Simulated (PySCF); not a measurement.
**CuO (charge −1): density, localisation and related maps**

```json
{"atom": "Cu", "x (Å)": "0.0000", "y (Å)": "0.0000", "z (Å)": "-0.3433"}
{"atom": "O", "x (Å)": "0.0000", "y (Å)": "0.0000", "z (Å)": "1.3507"}
```

All numbers below come from PBE0/def2-TZVPPD, non-relativistic Hamiltonian with scalar-relativistic core potentials where named, at a bond length of 1.694 Å in PySCF 2.14.0.

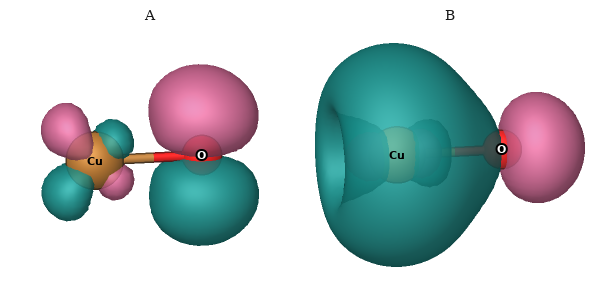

Figure 1. Two frontier orbitals, each drawn at the value that holds 80 % of its norm (teal and pink are the two phases), in no order; of a degenerate pair one member is drawn.

> Label each orbital by symmetry, say whether it is occupied, and order them by energy.

Orbital B: σ, occupied, −0.52 eV; mainly on Cu (75 %).
Orbital A: π, occupied, −0.04 eV; mainly on O (80 %).

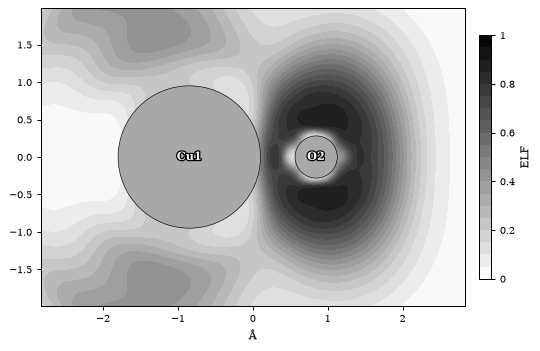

Figure 2. Electron localisation function on a plane that holds the molecular axis. Grey discs cover the atomic cores.

> What do the fields say about this system?

The plane passes through Cu and O nuclei. Cu–O (1.69 Å): the ELF peaks at about 0.75 in the valence shell of O, 0.6 Å from its nucleus, and is about 0.25 at the midpoint.
